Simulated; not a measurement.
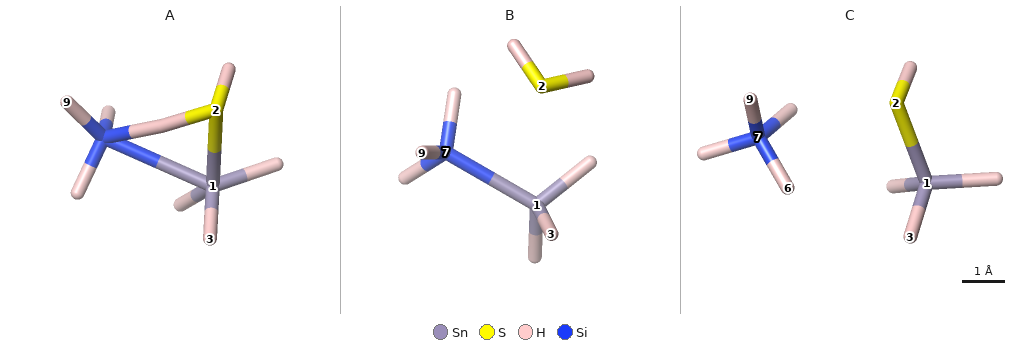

Three geometries of SnSiH8S: a saddle point and the two minima that it joins, in shuffled order. Style: stick. Shown from a free direction. Sticks join atoms that are closer than about 1.2 times the sum of their covalent radii (a little more with hydrogen).

Stationary points at PBE0-D4/def2-TZVP, single-point energies with CCSD(T)/CBS, PBE-QIDH, CAM-B3LYP-D4 (def2-TZVPP where no basis is named). The energies are electronic, without zero-point or thermal terms, and both ends are the minima reached downhill from the saddle, with any fragments still in contact. CCSD(T)/CBS stands for a frozen-core estimate: MP2 correlation extrapolated from def2-TZVPP and def2-QZVPP, CCSD(T) minus MP2 from the smaller set. Elements past krypton carry the basis set's effective core potentials.

### Which frame is the transition state, what reaction does it lead through, and what barrier is to be expected?

Frame A is the saddle point. Counted by bonded pieces, C holds SiH₄ + SnH₄S and B holds H₂S + SiSnH₆. From C over the saddle to B, bonds form: Si–Sn (4.25 → 2.91 → 2.56 Å), H–S (3.46 → 1.70 → 1.34 Å). Bonds break: S–Sn (2.41 → 2.77 → 3.82 Å), H–Si (1.49 → 1.84 → 3.59 Å). The saddle has one imaginary mode, 1267i cm⁻¹. With CCSD(T)/CBS the barrier is 57.5 kcal/mol from C and 49.9 kcal/mol from B, and B lies 7.5 kcal/mol above C.

```tsv
level	barrier from C (kcal/mol)	barrier from B (kcal/mol)	B less C (kcal/mol)
CCSD(T)/CBS	57.5	49.9	7.5
PBE-QIDH	57.6	50.5	7.1
CAM-B3LYP-D4	60.6	52.9	7.7
```

Against CCSD(T)/CBS, PBE-QIDH comes closest on the barrier from C (+0.1 kcal/mol) and CAM-B3LYP-D4 misses most (+3.1 kcal/mol).

Limits of the set-up: the start holds two separate molecules, 3.1 Å apart at their closest, whose relative position is a soft coordinate.

Time and hardware: 9 of the runs behind this (inputs of 11 atoms) took 7.5 s to 5.9 min of wall time each (median 15 s), on 4 threads of Intel Xeon at 2.5 GHz. Of these: CAM-B3LYP-D4/def2-TZVPP (3 runs), 7.5 to 13 s each; PBE0-D4/def2-TZVP vibrational analysis (3 runs), 4.5 to 5.9 min each. Launch command: `dft run in.yaml --threads 4 --pin off --events-out ev --progress --plain --max-ram 9574MiB`. Each time covers all that its run computed. The hosts were shared, so the times are rough. The program was a development build.
